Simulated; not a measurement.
```xyz
14

B     0.3812    1.0455    0.0074
C     0.6246   -0.3415    0.7834
C    -0.6132   -1.2206    0.9431
H     1.3869    1.7089   -0.1654
H    -0.5345    1.7085    0.4646
H     0.5783    0.1422   -2.0146
N    -0.1249    0.6813   -1.5179
H     1.0101   -0.0935    1.7791
H     1.4279   -0.9292    0.3130
H    -0.4231   -2.1220    1.5336
H    -1.4221   -0.6694    1.4322
H    -1.0047   -1.5727   -0.0214
H    -0.9800    0.1339   -1.4922
H    -0.3065    1.5285   -2.0450
```

The reactant side of a reaction path; geometry: PBE0-D4/def2-TZVP.

Theory: RKS PBE0-D4/def2-TZVPP.

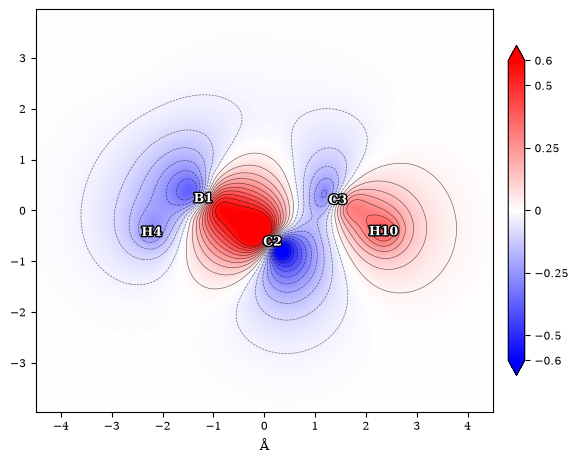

C2H10BN. The HOMO on the plane of atoms C2, C3 and H10 (values in Å⁻³ᐟ²; the overall sign is arbitrary).

Where does this orbital lie, and at what energy?

Answer. Its weight (Hirshfeld) is mainly on C2 (about 35 %), B1 (about 25 %), H5 (about 10 %) and C3 (about 10 %). Its energy is −7.38 eV.

The PBE0-D4/def2-TZVPP run behind this (14 atoms in its input) took 14 s of wall time on 4 threads of AMD EPYC. Launch command: `dft run in.yaml --threads 4 --pin off --events-out ev --progress --plain --max-ram 9574MiB`. The host was shared, so the time is rough. The program was a development build.
